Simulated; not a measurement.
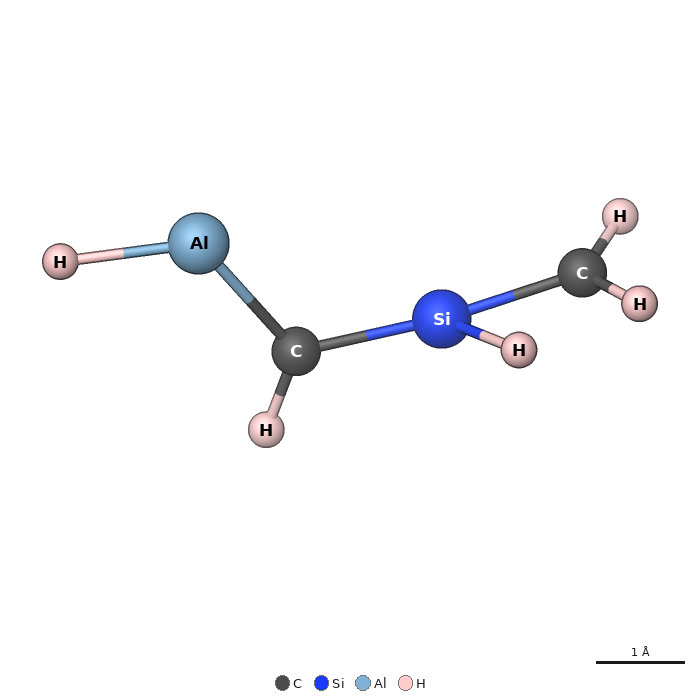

The picture shows the input geometry.

Input file:

```yaml
crystal:
  periodic: [false, false, false]
  atoms:
    - {symbol: C, position_ang: [-0.532326, 1.955781, -1.251063]}
    - {symbol: Si, position_ang: [0.100980, 0.449713, -0.838674]}
    - {symbol: C, position_ang: [0.652007, -1.039602, -0.246745]}
    - {symbol: Al, position_ang: [0.142141, -1.444798, 1.543017]}
    - {symbol: H, position_ang: [0.042416, 2.862080, -1.108448]}
    - {symbol: H, position_ang: [-1.497712, 2.043500, -1.733141]}
    - {symbol: H, position_ang: [1.251845, -1.672978, -0.893696]}
    - {symbol: H, position_ang: [0.580320, -2.799532, 2.241316]}
    - {symbol: H, position_ang: [0.765735, 1.681059, -0.597243]}
basis:
  gaussian: {orbitals: def2-SVP}
hamiltonian: {xc: pbe, dispersion: d4}
relax: {f_tol: 0.03, max_steps: 250}
```

Command:

```sh
dft run in.yaml --threads 2 --pin off --events-out ev --progress --plain --max-ram 4352MiB
```

Result (its end):

```
995 factors; their error is unknown
mean field -16609.69905029 eV, -610.3951816398 hartree, gradient 1.1e-5 eV, S^2 0.000000; 2 other end points of the search recorded, 0 dependent functions left out
the calculation of the forces begins
reference -16609.69909009 eV, -610.3951831024 hartree; 22, 22 occupied and 67, 67 virtual orbitals, 995 factors
Total energy: -16609.91878239 eV, -610.4032566456 hartree
Atom 0 at    -0.428289     1.917483    -1.562429 Å, force     0.002725    -0.008898    -0.002124 eV/Å
Atom 1 at     0.180052     0.839169    -0.357286 Å, force     0.000478     0.001085     0.001892 eV/Å
Atom 2 at     0.238183    -0.973910    -0.356759 Å, force    -0.016537    -0.005398    -0.014053 eV/Å
Atom 3 at     0.699299    -1.798906     1.193037 Å, force     0.000024     0.003790     0.003766 eV/Å
Atom 4 at    -0.319921     3.007189    -1.449205 Å, force    -0.008306     0.004549     0.001658 eV/Å
Atom 5 at    -0.899258     1.563473    -2.492419 Å, force     0.004261     0.002352    -0.002444 eV/Å
Atom 6 at    -0.207623    -1.527818    -1.203365 Å, force     0.006759     0.013752     0.004423 eV/Å
Atom 7 at     1.457386    -2.408179     2.446008 Å, force     0.006067    -0.007845     0.010419 eV/Å
Atom 8 at     0.785577     1.416723     0.897740 Å, force     0.004529    -0.003387    -0.003539 eV/Å
Dipole moment:     0.152344    -0.687148     0.506316 e Å
```

Cost: the run behind this (9 atoms in its input) took 34 s (wall time) on 2 threads of Arm Neoverse V2. The host was shared, so the time is rough. The program was a development build.
